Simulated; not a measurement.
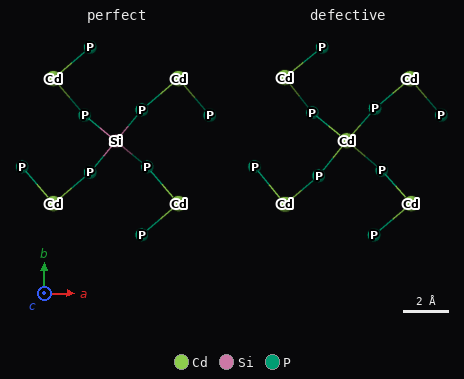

Left: perfect CdSiP₂. Right: the same region with one point defect, after relaxing the atoms in a supercell of 64 sites. A ball-and-stick model of the atoms within 4.6 Å of one point, in a slice 3.4 Å thick across the line of sight, seen along the c axis.

Method: DFT, PBEsol, PAW, plane waves. Set-up: plane-wave cutoff 420 eV; k-point mesh 1 × 1 × 1; mesh shifted by (0.25, 0.25, 0.25); collinear spin. Fermi-Dirac smearing of 0.01 eV. The axes drawn are those of the host's conventional cell.

Question: What kind of defect was made?

Answer: A silicon atom is replaced by cadmium.

The charge state of the cell is 0.

Question: How does the lattice respond?

Answer: In the host the Si atom has 4 P at 2.25 Å; the Cd atom ends with 4 P at 2.44 to 2.54 Å. Of the host's atoms, a phosphorus atom moves furthest from its site, by 0.28 Å. The Cd atom itself moves 0.07 Å from where it was put. The cell ends without a net magnetic moment.

Time and hardware: the PBEsol relaxation behind this (64 atoms in its input) took 21 s of wall time on one NVIDIA H100 GPU, with 4 threads of AMD EPYC 7R13. The machine was shared, and the program was a development build.
